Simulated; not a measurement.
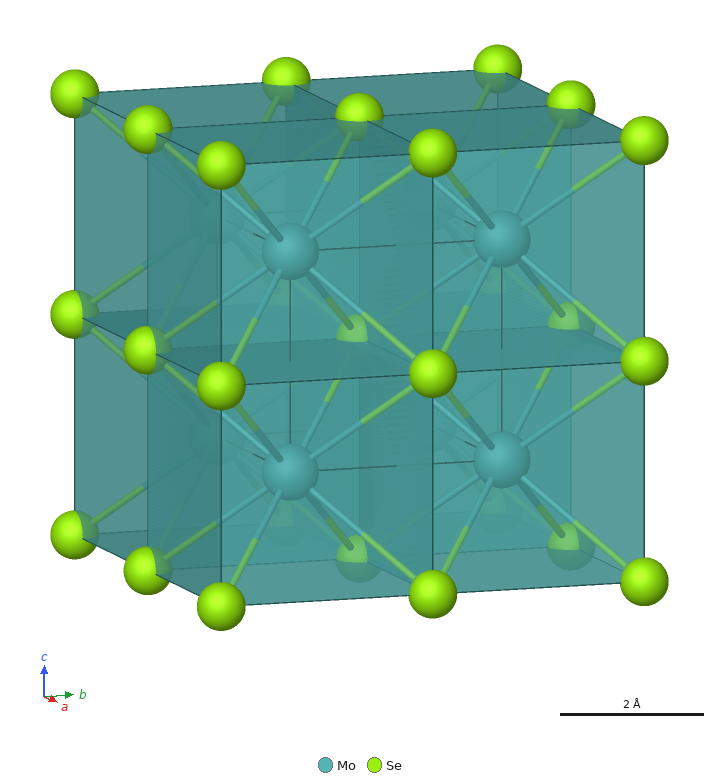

Figure 1. The structure (polyhedral view of the cell of the calculation, seen slightly off an axis; polyhedra are completed across the faces of the cell).

# MoSe: single-point calculation

The run: single-point calculation of MoSe (2 atoms in the cell). Method and program: DFT PBE+U, scalar-relativistic, plane waves, PAW, Ueff = 3 eV on Mo d.

The structure was built on a prototype by a generator; it need not be a known phase. The run did not end well. It belongs to a series of runs on one base structure; here: large parallel starting moments.

Input file:
```yaml
crystal:
  lattice:
    - [3.1462013394, 0.0, 0.0]
    - [0.0, 3.1462013394, 0.0]
    - [0.0, 0.0, 3.1462013394]
  atoms:
    - { symbol: Mo, position: [0.0, 0.0, 0.0], spin: 3.5 }
    - { symbol: Se, position: [0.5, 0.5, 0.5] }
basis:
  ecutwfc: 420
kpoints:
  mp_grid: { grid: [14, 14, 14] }
hamiltonian:
  xc: pbe
  hubbard: { sites: [{ species: Mo, l: d, u_eff: 3.0 }] }
scf:
  occupations: { method: gaussian, width: 0.05 }
output:
  forces: true
  stress: true
  eigenvalues: true
  populations: true
magnetization:
  spin_polarized: true
```

Run on 1 thread of Intel Xeon @ 2.70GHz, 189 GiB of memory available, shared host.

Command:
```bash
dft run input.yaml --threads 1 --pin off --max-ram 2560MiB --backend cpu --events-out ev --progress --plain --runs-dir out
```

Log:
```
Mo: projections on atomic orbitals take those of the free atom [Ar 3d10] 4s2 4p6 4d5 5s1, of charge +0.00 (hamiltonian.pseudopotentials.projection_atoms); the dataset's partial waves leave at most 6.0e-6 of an orbital's norm unspanned inside its sphere
Se: projections on atomic orbitals take those of the free atom [Ar] 3d10 4s2 4p4, of charge +0.00 (hamiltonian.pseudopotentials.projection_atoms); the dataset's partial waves leave at most 2.3e-6 of an orbital's norm unspanned inside its sphere
Engine: dft, x86_64-unknown-linux-gnu
Pseudopotentials: kind: paw
Pseudopotential: Mo, paw, valence charge 14, recommended cutoff 420 eV (normal), Mo.paw
Pseudopotential: Se, paw, valence charge 16, recommended cutoff 420 eV (normal), Se.paw
Functional definition: PBE
  parameter kappa = 0.804
  parameter beta = 0.06672455060314922
  exchange = pbe_x(kappa = kappa, mu = beta*pi^2/3)
  correlation = pbe_c(beta = beta)
Crystal: 2 atoms, lattice volume = 31.143 Å³
Basis set: ecut = 420 eV, 619 PW (Γ), exchange–correlation on 48×48×48 points (8 copies of the dense FFT grid, shifted against one another)
Bands: 21, of which v1, the nominal top of the filled ones, is band 15 counted from 1 (14 counted from 0)
Symmetry: 48 space group operations
Space group: Pm-3m (ITA 221), of the structure as read, at distance tolerance 3.1e-5 Å
Magnetic group: BNS 221.92 (UNI 1594), of the structure as read, at distance tolerance 3.1e-5 Å
k-points: 120 of 2744
Non-local potential: Mo, projectors of the file, l = 0: 3, l = 1: 2, l = 2: 2, l = 3: 1
Non-local potential: Se, projectors of the file, l = 0: 2, l = 1: 2, l = 2: 3, l = 3: 1
PAW form: soft (Blöchl's): semilocal exchange-correlation on the pseudo side does not see the compensation charge
PAW one-centre angular grid: Mo, 590 points (default); XC on 64 Gauss nodes
PAW one-centre angular grid: Se, 590 points (default); XC on 64 Gauss nodes
Initial density: superposition of atomic densities (chi_scale 0.1, normalization cell)
Starting moments: Σ|m| = 3.5 μB on 1 of 2 sites
Initial wavefunctions: pseudopotential atomic-orbital guess
Functional: x = pbe(κ = 0.804, μ = 0.2195149727645171), c = pbe(β = 0.06672455060314922)
SCF iter   1: F=—  HF=-10420.751242 eV  |F-HF|=—  |Δ(HF+E_count)|=         —  Δρ=9.14e-2 (↑9.14e-2 ↓6.23e-2)  dr2=1.19e0  dr2_m=1.57e0  M=2.376 μB ∫|m|=2.595 μB  β_m=0.30  ethr=3.10e-3  ⟨swp⟩=5.6  Hψ=22458  notcnv=0
preconditioner: auto → none  [metal: Δε(μ)=0.031 eV  Ē_g=11.127 eV  σ=0.050 eV  W_gap=0.32  n_scr=6 (ndim 8)  ℏωp=23.0 eV  f_vac=0.000  D(μ)=1.21/eV (n_scr^D=6)  sad-step TF]
SCF iter   2: F=—  HF=-10420.934707 eV  |F-HF|=—  |Δ(HF+E_count)|=   1.83e-1  Δρ=6.56e-2 (↑6.56e-2 ↓4.77e-2)  dr2=5.26e-1  dr2_m=8.53e-1  M=2.246 μB ∫|m|=2.505 μB  β_m=0.30  ethr=3.10e-3  ⟨swp⟩=1.8  Hψ=7695  notcnv=0  defer=259
SCF iter   3: F=—  HF=-10421.024562 eV  |F-HF|=—  |Δ(HF+E_count)|=   8.99e-2  Δρ=4.08e-2 (↑3.57e-2 ↓4.08e-2)  dr2=1.40e-2  dr2_m=4.13e-1  M=2.166 μB ∫|m|=2.494 μB  β_m=0.30  ethr=1.75e-3  ⟨swp⟩=2.1  Hψ=7329  notcnv=0  defer=333
SCF iter   4: F=—  HF=-10421.157781 eV  |F-HF|=—  |Δ(HF+E_count)|=   1.33e-1  Δρ=3.12e-2 (↑3.12e-2 ↓2.94e-2)  dr2=1.12e-2  dr2_m=2.60e-1  M=2.071 μB ∫|m|=2.397 μB  β_m=0.30  ethr=4.67e-5  ⟨swp⟩=2.4  Hψ=11020  notcnv=0  defer=343
SCF iter   5: F=—  HF=-10421.241395 eV  |F-HF|=—  |Δ(HF+E_count)|=   8.36e-2  Δρ=2.34e-2 (↑2.28e-2 ↓2.34e-2)  dr2=5.42e-4  dr2_m=1.52e-1  M=1.996 μB ∫|m|=2.339 μB  β_m=0.30  ethr=3.75e-5  ⟨swp⟩=2.0  Hψ=8053  notcnv=0  defer=343
SCF iter   6: F=—  HF=-10421.298920 eV  |F-HF|=—  |Δ(HF+E_count)|=   5.75e-2  Δρ=1.91e-2 (↑1.91e-2 ↓1.82e-2)  dr2=5.48e-4  dr2_m=9.90e-2  M=1.922 μB ∫|m|=2.272 μB  β_m=0.30  ethr=1.81e-6  ⟨swp⟩=2.0  Hψ=9629  notcnv=0  defer=342
SCF iter   7: F=—  HF=-10421.337947 eV  |F-HF|=—  |Δ(HF+E_count)|=   3.90e-2  Δρ=1.50e-2 (↑1.50e-2 ↓1.41e-2)  dr2=4.97e-4  dr2_m=6.01e-2  M=1.881 μB ∫|m|=2.233 μB  β_m=0.30  ethr=1.81e-6  ⟨swp⟩=2.0  Hψ=8549  notcnv=0  defer=338
SCF iter   8: F=—  HF=-10421.363292 eV  |F-HF|=—  |Δ(HF+E_count)|=   2.53e-2  Δρ=1.15e-2 (↑1.13e-2 ↓1.15e-2)  dr2=1.21e-4  dr2_m=3.70e-2  M=1.843 μB ∫|m|=2.199 μB  β_m=0.30  ethr=1.66e-6  ⟨swp⟩=2.0  Hψ=9054  notcnv=0  defer=335
Mixer restart at iter 8: flushing history
spin-set hold released at iteration 8 (site moments contracting): the magnetisation degrees of freedom join the quasi-Newton model from the next iteration; the mixer history was flushed
SCF iter   9: F=—  HF=-10421.379903 eV  |F-HF|=—  |Δ(HF+E_count)|=   1.66e-2  Δρ=8.99e-3 (↑8.99e-3 ↓8.96e-3)  dr2=8.88e-6  dr2_m=2.30e-2  M=1.818 μB ∫|m|=2.171 μB  β_m=0.59  ethr=4.04e-7  ⟨swp⟩=2.0  Hψ=9038  notcnv=0  defer=335
SCF iter  10: F=—  HF=-10421.409781 eV  |F-HF|=—  |Δ(HF+E_count)|=   2.99e-2  Δρ=1.78e-3 (↑1.78e-3 ↓1.52e-3)  dr2=6.59e-5  dr2_m=7.71e-4  M=1.721 μB ∫|m|=2.062 μB  β_m=0.73  ethr=2.96e-8  ⟨swp⟩=3.5  Hψ=13812  notcnv=0  defer=335
SCF iter  11: F=—  HF=-10421.411941 eV  |F-HF|=—  |Δ(HF+E_count)|=   2.16e-3  Δρ=1.10e-3 (↑7.71e-4 ↓1.10e-3)  dr2=3.09e-4  dr2_m=2.14e-4  M=1.679 μB ∫|m|=2.016 μB  β_m=0.77  ethr=2.96e-8  ⟨swp⟩=3.5  Hψ=12016  notcnv=0  defer=335
SCF iter  12: F=—  HF=-10421.412865 eV  |F-HF|=—  |Δ(HF+E_count)|=   9.24e-4  Δρ=1.21e-3 (↑1.21e-3 ↓5.22e-4)  dr2=4.44e-4  dr2_m=1.86e-4  M=1.645 μB ∫|m|=1.979 μB  β_m=0.66  ethr=2.96e-8  ⟨swp⟩=3.0  Hψ=9967  notcnv=0  defer=335
SCF iter  13: F=—  HF=-10421.413755 eV  |F-HF|=—  |Δ(HF+E_count)|=   8.90e-4  Δρ=5.03e-4 (↑4.54e-4 ↓5.03e-4)  dr2=9.80e-6  dr2_m=6.30e-5  M=1.596 μB ∫|m|=1.929 μB  β_m=0.79  ethr=2.96e-8  ⟨swp⟩=3.0  Hψ=9745  notcnv=0  defer=336
SCF iter  14: F=—  HF=-10421.414038 eV  |F-HF|=—  |Δ(HF+E_count)|=   2.83e-4  Δρ=2.13e-4 (↑2.13e-4 ↓1.73e-4)  dr2=2.83e-7  dr2_m=1.05e-5  M=1.557 μB ∫|m|=1.886 μB  β_m=0.85  ethr=2.96e-8  ⟨swp⟩=3.1  Hψ=9258  notcnv=0  defer=336
SCF iter  15: F=—  HF=-10421.414069 eV  |F-HF|=—  |Δ(HF+E_count)|=   3.15e-5  Δρ=6.63e-5 (↑6.49e-5 ↓6.63e-5)  dr2=2.75e-7  dr2_m=1.14e-6  M=1.568 μB ∫|m|=1.897 μB  β_m=0.93  ethr=3.33e-10  ⟨swp⟩=9.6  Hψ=26923  notcnv=0
SCF iter  16: F=—  HF=-10421.414073 eV  |F-HF|=—  |Δ(HF+E_count)|=   4.00e-6  Δρ=2.05e-5 (↑2.05e-5 ↓1.16e-5)  dr2=1.85e-8  dr2_m=6.87e-8  M=1.564 μB ∫|m|=1.893 μB  β_m=0.96  ethr=3.33e-10  ⟨swp⟩=3.3  Hψ=20566  notcnv=0
SCF iter  17: F=—  HF=-10421.414073 eV  |F-HF|=—  |Δ(HF+E_count)|=   1.66e-7  Δρ=2.26e-5 (↑2.26e-5 ↓1.69e-5)  dr2=1.00e-8  dr2_m=1.03e-7  M=1.564 μB ∫|m|=1.892 μB  β_m=0.89  ethr=6.16e-11  ⟨swp⟩=4.8  Hψ=18014  notcnv=0
iter 18 did not close the SCF: its close was put off for a magnetic moment that had not settled (scf_convergence_deferred on its scf_iter line)
SCF iter  18: F=-10421.414074 eV  HF=-10421.414074 eV  |F-HF|=3.79e-9  |Δ(HF+E_count)|=   4.37e-7  Δρ=3.77e-6 (↑3.77e-6 ↓2.99e-6)  dr2=2.52e-9  dr2_m=2.34e-9  M=1.565 μB ∫|m|=1.893 μB  β_m=0.95  ethr=3.34e-11  ⟨swp⟩=4.0  Hψ=14627  notcnv=0
SCF iter  19: F=-10421.414074 eV  HF=-10421.414074 eV  |F-HF|=7.09e-11  |Δ(HF+E_count)|=   1.16e-8  Δρ=4.62e-7 (↑4.62e-7 ↓4.53e-7)  dr2=7.14e-12  dr2_m=5.64e-11  M=1.565 μB ∫|m|=1.893 μB  ethr=8.40e-12  ⟨swp⟩=1.0  Hψ=14337  notcnv=0
SCF 1 converged in 19 iterations: F = -10421.414074 eV  dr2 = 7.14e-12
  greatest PAW one-centre occupation: 1.000 electrons in one spin orbital (limit 2), on the Se atom at site 1 (counted from 0), in its partial waves of l = 2
Symmetry: 1 space group operations
k-points: 1376 of 2744 (time reversal used)
Starting moments: Σ|m| = 4 μB on 1 of 2 sites
SCF iter   1: F=—  HF=-10420.857027 eV  |F-HF|=—  |Δ(HF+E_count)|=         —  Δρ=4.40e-2 (↑4.40e-2 ↓2.39e-2)  dr2=1.15e0  dr2_m=1.93e-1  M=2.867 μB ∫|m|=3.117 μB  β_m=0.30  ethr=3.10e-3  ⟨swp⟩=5.6  Hψ=260053  notcnv=0
preconditioner: auto → none  [metal: Δε(μ)=0.003 eV  Ē_g=11.297 eV  σ=0.050 eV  W_gap=0.03  n_scr=6 (ndim 8)  ℏωp=23.0 eV  f_vac=0.000  D(μ)=2.14/eV (n_scr^D=26)  sad-step TF]
SCF iter   2: F=—  HF=-10420.865524 eV  |F-HF|=—  |Δ(HF+E_count)|=   8.50e-3  Δρ=3.50e-2 (↑3.50e-2 ↓2.03e-2)  dr2=5.05e-1  dr2_m=1.55e-1  M=2.618 μB ∫|m|=2.929 μB  β_m=0.63  ethr=3.10e-3  ⟨swp⟩=2.0  Hψ=91356  notcnv=0  defer=2348
SCF iter   3: F=—  HF=-10421.326922 eV  |F-HF|=—  |Δ(HF+E_count)|=   4.61e-1  Δρ=1.80e-2 (↑1.80e-2 ↓8.92e-3)  dr2=1.22e-1  dr2_m=4.35e-2  M=1.960 μB ∫|m|=2.327 μB  β_m=0.65  ethr=1.68e-3  ⟨swp⟩=2.8  Hψ=94168  notcnv=0  defer=3468
SCF iter   4: F=—  HF=-10421.404966 eV  |F-HF|=—  |Δ(HF+E_count)|=         —  Δρ=5.00e-3 (↑3.34e-3 ↓5.00e-3)  dr2=7.76e-3  dr2_m=3.61e-3  M=1.649 μB ∫|m|=2.020 μB  β_m=0.65  ethr=4.07e-4  ⟨swp⟩=2.9  Hψ=116136  notcnv=0  defer=3804
Mixer restart at iter 4: flushing history
SCF iter   5: F=—  HF=-10421.413130 eV  |F-HF|=—  |Δ(HF+E_count)|=   8.16e-3  Δρ=4.49e-3 (↑4.49e-3 ↓1.32e-3)  dr2=1.26e-2  dr2_m=1.45e-3  M=1.655 μB ∫|m|=1.994 μB  β_m=0.56  ethr=2.59e-5  ⟨swp⟩=2.2  Hψ=121405  notcnv=0  defer=4055
SCF iter   6: F=—  HF=-10421.411373 eV  |F-HF|=—  |Δ(HF+E_count)|=   1.76e-3  Δρ=2.11e-3 (↑1.43e-3 ↓2.11e-3)  dr2=1.63e-3  dr2_m=6.35e-4  M=1.647 μB ∫|m|=1.992 μB  β_m=0.60  ethr=2.59e-5  ⟨swp⟩=2.0  Hψ=90804  notcnv=0  defer=4070
SCF iter   7: F=—  HF=-10421.412739 eV  |F-HF|=—  |Δ(HF+E_count)|=   1.37e-3  Δρ=9.00e-4 (↑8.83e-4 ↓9.00e-4)  dr2=9.01e-5  dr2_m=1.99e-4  M=1.634 μB ∫|m|=1.968 μB  β_m=0.80  ethr=5.44e-6  ⟨swp⟩=1.9  Hψ=79806  notcnv=0  defer=4070
SCF iter   8: F=—  HF=-10421.413599 eV  |F-HF|=—  |Δ(HF+E_count)|=   8.59e-4  Δρ=6.11e-4 (↑6.11e-4 ↓5.85e-4)  dr2=6.45e-6  dr2_m=9.97e-5  M=1.604 μB ∫|m|=1.936 μB  β_m=0.90  ethr=3.00e-7  ⟨swp⟩=2.0  Hψ=97104  notcnv=0  defer=4070
SCF iter   9: F=—  HF=-10421.414039 eV  |F-HF|=—  |Δ(HF+E_count)|=   4.40e-4  Δρ=2.66e-4 (↑2.66e-4 ↓1.86e-4)  dr2=6.32e-6  dr2_m=1.36e-5  M=1.575 μB ∫|m|=1.905 μB  β_m=0.95  ethr=2.15e-8  ⟨swp⟩=3.1  Hψ=106041  notcnv=0  defer=4082
SCF iter  10: F=—  HF=-10421.414072 eV  |F-HF|=—  |Δ(HF+E_count)|=   3.28e-5  Δρ=1.15e-4 (↑1.15e-4 ↓5.37e-5)  dr2=4.70e-6  dr2_m=1.02e-6  M=1.563 μB ∫|m|=1.892 μB  β_m=0.84  ethr=2.11e-8  ⟨swp⟩=2.1  Hψ=97373  notcnv=0  defer=4082
SCF iter  11: F=—  HF=-10421.414072 eV  |F-HF|=—  |Δ(HF+E_count)|=   4.36e-7  Δρ=4.76e-5 (↑4.76e-5 ↓3.22e-5)  dr2=1.53e-7  dr2_m=4.36e-7  M=1.566 μB ∫|m|=1.896 μB  β_m=0.92  ethr=1.57e-8  ⟨swp⟩=2.0  Hψ=95118  notcnv=0  defer=4082
iter 12 did not close the SCF: its close was put off for a magnetic moment that had not settled (scf_convergence_deferred on its scf_iter line)
SCF iter  12: F=-10421.414074 eV  HF=-10421.414073 eV  |F-HF|=4.76e-8  |Δ(HF+E_count)|=   1.17e-6  Δρ=1.26e-5 (↑1.26e-5 ↓1.12e-5)  dr2=4.36e-9  dr2_m=3.91e-8  M=1.565 μB ∫|m|=1.894 μB  β_m=0.96  ethr=3.33e-10  ⟨swp⟩=8.5  Hψ=251864  notcnv=0
Step cancelled. What follows is not a result of the run: it is the report of the last solve that finished, which converged after 19 SCF iterations.
Magnetization: 1.5647 μB (15.7823 up, 14.2177 down)
Absolute magnetization: 1.8798 μB (∫|ρ↑−ρ↓|, with the PAW one-centre terms)
Spin contamination: 0.0897 ħ² per cell (⟨S²⟩ above its minimum at these occupations)
Per-site moments (μB) at R_I (Å): [(1.3942623555659313, 1.1239347427031738), (-0.14163744828153954, 1.1239347427031738)]
Free energy (F): -10421.414074 eV
Harris-Foulkes:  -10421.414074 eV  (|F-HF|=7.09e-11)
Internal energy: -10421.412400 eV  (E = F + TS)
E sigma→0 (E₀):  -10421.413237 eV
Entropy (-TS):   -0.001673 eV (-0.837 meV/atom)
Fermi energy:    19.360702 eV
--- Per-component energies (eV) ---
  E_band       = -313.503888
  E_kinetic    = 565.643748
  E_local      = -2589.732172  (includes V_loc(G=0)·N_el)
  E_nonlocal   = -448.746836
  E_hartree    = 1209.707066
  E_xc         = -289.760424
  E_vxc        = -330.069748  (∫ρ·V_xc dr)
  E_hubbard    = 3.042089  (on-site DFT+U / exact-exchange correction)
  E_vhub       = -2.033330  (the Hubbard potential's part of the band-sum identity)
  E_paw        = -5114.611033  (= ΣΔE_a)
  E_vpaw       = 72.020770  (= ΣTr[D̂ρ^β])
  E_aug_tail   = -0.000564  (compensation charges beyond the density's cutoff)
  E_ewald      = -3756.954274
  E_smearing   = -0.001673  (= −TS)
  E_closure    = -0.000000  (closes the sum)
  Σ components = -10421.414074   (vs F -10421.414074, Δ=0.00e0)
--- Forces (eV/Å), atoms counted from 1 ---
  atom   1  Mo    -0.00000000     0.00000000     0.00000000
  atom   2  Se    -0.00000000    -0.00000000     0.00000000
  max |Σ_I F_I| component: 1.55e-30 eV/Å
--- Stress (GPa, compression-positive) ---
       12.071008       0.000000       0.000000
        0.000000      12.071008       0.000000
       -0.000000       0.000000      12.071008
  P = ⅓ Tr σ = 12.0710 GPa (120.710 kbar)
--- Band table (eV; the first three rows and the last of 240) ---
  k-point 0 ↑: bands = ["-42.2843", "-29.7115", "-29.7115", "-29.7094", "-29.7094", "-29.7094", "-16.3506", "-16.3506", "-16.3506", "2.6808", "14.8837", "14.8837", "17.3944", "17.3944", "17.3944", "18.4411", "18.4411", "18.4411", "22.3702", "28.6157", "28.6157"]
  k-point 1 ↑: bands = ["-42.2832", "-29.7115", "-29.7111", "-29.7095", "-29.7095", "-29.7094", "-16.3657", "-16.3491", "-16.3491", "2.7477", "14.7108", "14.9206", "17.0186", "17.0186", "17.2791", "18.4545", "18.8640", "18.8640", "22.7454", "28.3051", "28.8150"]
  k-point 2 ↑: bands = ["-42.2803", "-29.7114", "-29.7101", "-29.7098", "-29.7098", "-29.7093", "-16.4077", "-16.3449", "-16.3449", "2.9428", "14.0978", "15.0270", "16.4226", "16.4226", "17.2988", "18.4921", "19.6046", "19.6046", "23.5468", "27.5539", "29.4366"]
  k-point 119 ↓: bands = ["-41.2147", "-29.7351", "-29.7351", "-29.7351", "-29.7263", "-29.7263", "-15.4407", "-15.4407", "-15.4407", "6.4561", "12.1738", "12.1738", "12.1738", "21.7462", "21.7462", "22.3253", "22.3253", "22.3253", "24.9045", "24.9045", "24.9045"]
End of that report.
Error: SIGTERM received: cancelled by the caller after 12 completed SCF iterations
```

What the run reported:

| quantity | value |
| --- | --- |
| outcome | stopped at the time limit |
| space group (tolerance 0.01 Å) | Pm-3m (221) |
| wall time | 4.1 min |
| peak memory | 2 GiB |

The run was cut off by its time limit, so the output is incomplete. The electronic state found may not be the lowest one.
